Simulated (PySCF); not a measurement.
**triplet C2H3FO at 6 levels**

Wanted: a comparison of 6 runs (U-r2SCAN/aug-cc-pVDZ, UB3LYP/aug-cc-pVDZ, UCAM-B3LYP/aug-cc-pVDZ, UM06-2X/aug-cc-pVDZ, UM06-L/aug-cc-pVDZ, UPBE0/aug-cc-pVDZ) of triplet C2H3FO. The job is set up through a Python script.

Program for the calculation: PySCF 2.14.0.

**1. The molecule**

C2H3FO: 7 atoms, total charge 0, spin state triplet. SMILES of the parent species: `CC(=O)F`. The shape is that of a GFN2-xTB optimisation. That shape belongs to the parent species and isn't relaxed for this state.

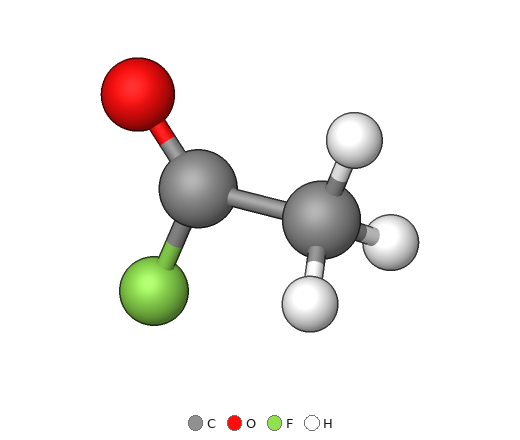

Viewed from a chosen angle; carbon grey, oxygen red, fluorine green, hydrogen white.

**2. A single-point energy at U-r2SCAN/aug-cc-pVDZ (run 1)**

File job.py:

```python
from pyscf import gto, dft

system = gto.Mole()
system.atom = [
    ('C', (0.487480, 0.014070, 0.446580)),
    ('C', (-0.696460, -0.034420, -0.448050)),
    ('O', (-1.843570, -0.137060, -0.201820)),
    ('F', (-0.304710, 0.066810, -1.755740)),
    ('H', (0.179210, -0.110540, 1.479800)),
    ('H', (1.186800, -0.769790, 0.161010)),
    ('H', (0.991240, 0.970930, 0.318210)),
]
system.verbose = 4
system.basis = 'aug-cc-pvdz'
system.max_memory = 1860
system.spin = 2
system.charge = 0
system.build()

calc0 = dft.UKS(system)
calc0.xc = 'r2scan'
calc0.grids.level = 5
calc0.conv_tol = 1e-10
calc0.kernel()
if not calc0.converged:
    calc0 = calc0.newton().run(calc0.mo_coeff, calc0.mo_occ)

e_final = calc0.e_tot
print(f'total energy: {e_final:.8f} hartree')
```

Run with:

```bash
$ OMP_NUM_THREADS=1 python job.py
```

What it wrote:

```text
<dir> SyntaxWarning: invalid escape sequence '\W'
  S = {(paw_set(r)[0], bool(re.search(r"spin_orbit\W+true|paw_fr", str((r.get("files") or {}).get("input") or "")) or re.search("(?i)spin.orbit\W+(value\W+)?(true|yes)|value\W+spin-orbit", json.dumps(r.get("inputs"), default=str)))) for r in records}

PySCF version 2.14.0

[... 65 lines left out ...]
[... the frontier-level lines of each cycle are left out ...]
[... 11 lines left out ...]
[... 11 lines left out ...]
[... 11 lines left out ...]
[... 11 lines left out ...]
[... 1 line left out ...]
cycle= 10 E= -252.808728031753  delta_E= -1.77e-08  |g|= 2.64e-05  |ddm|= 0.000389


cycle= 11 E= -252.808728032354  delta_E= -6e-10  |g|= 1.01e-05  |ddm|= 6e-05


cycle= 12 E= -252.808728032423  delta_E= -6.95e-11  |g|= 4.51e-06  |ddm|= 2.07e-05


Extra cycle  E= -252.808728032421  delta_E= 2.1e-12  |g|= 5.79e-06  |ddm|= 8.35e-06
converged SCF energy = -252.808728032421  <S^2> = 2.0090227  2S+1 = 3.0060091
total energy: -252.80872803 hartree
```

Wall time 2.1 min (1 thread of Arm Neoverse V1, shared host); peak memory 0.72 GiB.

**3. The energy at UB3LYP/aug-cc-pVDZ (run 2)**

File input.py:

```python
from pyscf import gto, dft

system = gto.Mole()
system.atom = '''
C      0.921204     0.026588     0.843914
C     -1.316119    -0.065044    -0.846692
O     -3.483842    -0.259006    -0.381385
F     -0.575818     0.126253    -3.317868
H      0.338658    -0.208890     2.796417
H      2.242727    -1.454692     0.304265
H      1.873172     1.834792     0.601330
'''
system.unit = 'bohr'
system.basis = 'aug-cc-pvdz'
system.verbose = 3
system.spin = 2
system.max_memory = 1860
system.build()

calc0 = dft.UKS(system, xc='b3lyp')
calc0.conv_tol = 1e-10
calc0.grids.level = 5
calc0.kernel()
if not calc0.converged:
    calc0 = calc0.newton().run(calc0.mo_coeff, calc0.mo_occ)

energy = calc0.e_tot
print('E(%s) = %.9f' % ('B3LYP', energy))
```

Run with:

```bash
$ OMP_NUM_THREADS=1 python input.py
```

What it wrote:

```text
<dir> SyntaxWarning: invalid escape sequence '\W'
  S = {(paw_set(r)[0], bool(re.search(r"spin_orbit\W+true|paw_fr", str((r.get("files") or {}).get("input") or "")) or re.search("(?i)spin.orbit\W+(value\W+)?(true|yes)|value\W+spin-orbit", json.dumps(r.get("inputs"), default=str)))) for r in records}

WARN: HOMO -0.0686965128635872 >= LUMO -0.393318945608289

WARN: HOMO -0.102747973894417 >= LUMO -0.175817736266715

WARN: HOMO -0.115669160807273 >= LUMO -0.245779604739492

WARN: HOMO -0.122360923326921 >= LUMO -0.240623616525753

WARN: HOMO -0.123508257675799 >= LUMO -0.239588051551793

WARN: HOMO -0.12223479825574 >= LUMO -0.236405831308713

WARN: HOMO -0.122622630090788 >= LUMO -0.236610350410063

WARN: HOMO -0.123045888530961 >= LUMO -0.236895641701548

WARN: HOMO -0.122805559546789 >= LUMO -0.23671686653809

WARN: HOMO -0.122859671160147 >= LUMO -0.236777772946209

WARN: HOMO -0.122851096584191 >= LUMO -0.236767042493867

WARN: HOMO -0.122853315413908 >= LUMO -0.236770982192227

WARN: HOMO -0.122852389266092 >= LUMO -0.23676860213572

WARN: HOMO -0.12285260870591 >= LUMO -0.23676957850961

converged SCF energy = -252.930061715653  <S^2> = 2.006215  2S+1 = 3.0041405
E(B3LYP) = -252.930061716
```

It took 56 s on 1 thread of Arm Neoverse V1, shared host; peak memory 0.67 GiB.

Runs 3 to 5 aren't shown in full; the table further down has their settings and results.

**4. The energy at UPBE0/aug-cc-pVDZ (run 6)**

File input.py:

```python
from pyscf import gto, dft

mol = gto.Mole()
mol.atom = '''
C      0.921204     0.026588     0.843914
C     -1.316119    -0.065044    -0.846692
O     -3.483842    -0.259006    -0.381385
F     -0.575818     0.126253    -3.317868
H      0.338658    -0.208890     2.796417
H      2.242727    -1.454692     0.304265
H      1.873172     1.834792     0.601330
'''
mol.verbose = 3
mol.charge = 0
mol.unit = 'bohr'
mol.max_memory = 1860
mol.spin = 2
mol.basis = 'aug-cc-pvdz'
mol.build()

calc0 = dft.UKS(mol, xc='pbe0')
calc0.conv_tol = 1e-10
calc0.grids.level = 5
calc0.kernel()
if not calc0.converged:
    calc0 = calc0.newton().run(calc0.mo_coeff, calc0.mo_occ)

e_final = calc0.e_tot
print('E = %.10f Eh' % e_final)
```

Run with:

```bash
$ OMP_NUM_THREADS=1 python input.py
```

What it wrote:

```text
<dir> SyntaxWarning: invalid escape sequence '\W'
  S = {(paw_set(r)[0], bool(re.search(r"spin_orbit\W+true|paw_fr", str((r.get("files") or {}).get("input") or "")) or re.search("(?i)spin.orbit\W+(value\W+)?(true|yes)|value\W+spin-orbit", json.dumps(r.get("inputs"), default=str)))) for r in records}

WARN: HOMO -0.0623612979123829 >= LUMO -0.394214152486117

WARN: HOMO -0.116967265502575 >= LUMO -0.175816262667482

WARN: HOMO -0.12384389934691 >= LUMO -0.232677510407217

WARN: HOMO -0.129971599122784 >= LUMO -0.224680753723857

WARN: HOMO -0.131093470044628 >= LUMO -0.222222059422148

WARN: HOMO -0.130171698885895 >= LUMO -0.218829427344402

WARN: HOMO -0.130762592187573 >= LUMO -0.21917384062717

WARN: HOMO -0.13109785267496 >= LUMO -0.219326954082788

WARN: HOMO -0.130850926191172 >= LUMO -0.219130408493112

WARN: HOMO -0.130946376404592 >= LUMO -0.219220445746644

WARN: HOMO -0.130932382618201 >= LUMO -0.219203149802048

WARN: HOMO -0.130936201804881 >= LUMO -0.219211199388469

WARN: HOMO -0.130934587386248 >= LUMO -0.219207407822578

WARN: HOMO -0.130934517526456 >= LUMO -0.219207778285607

WARN: HOMO -0.130934599764147 >= LUMO -0.219208223252387

converged SCF energy = -252.664067093442  <S^2> = 2.0069839  2S+1 = 3.0046523
E = -252.6640670934 Eh
```

It took 59 s on 1 thread of Arm Neoverse V1, shared host; peak memory 0.67 GiB.

**5. Overview of the runs**

| run | level | energy (Eh) | dipole moment (D) | HOMO energy (eV) | ⟨S²⟩ | wall time |
| --- | --- | --- | --- | --- | --- | --- |
| 1 | U-r2SCAN/aug-cc-pVDZ | -252.808728 | 1.77 | -2.44 | 2.009 | 2.1 min |
| 2 | UB3LYP/aug-cc-pVDZ | -252.930062 | 1.77 | -3.34 | 2.006 | 56 s |
| 3 | UCAM-B3LYP/aug-cc-pVDZ | -252.837527 | 1.80 | -5.03 | 2.007 | 89 s |
| 4 | UM06-2X/aug-cc-pVDZ | -252.824767 | 1.75 | -4.77 | 2.007 | 2.6 min |
| 5 | UM06-L/aug-cc-pVDZ | -252.893738 | 1.73 | -2.17 | 2.007 | 2.1 min |
| 6 | UPBE0/aug-cc-pVDZ | -252.664067 | 1.73 | -3.56 | 2.007 | 59 s |

**6. Summary of results**

| quantity | value |
| --- | --- |
| run 6: total energy | -252.66407 Eh |
| run 6: dipole moment | 1.73 D |
| run 6: HOMO energy (highest over α and β) | -3.56 eV |
| run 6: ⟨S²⟩ | 2.007 |

The dipole moment (its size) runs from 1.73 D (UM06-L/aug-cc-pVDZ) to 1.80 D (UCAM-B3LYP/aug-cc-pVDZ). Totals of different functionals can't be ranked against each other. All runs together took 10 min, the longest 2.6 min.
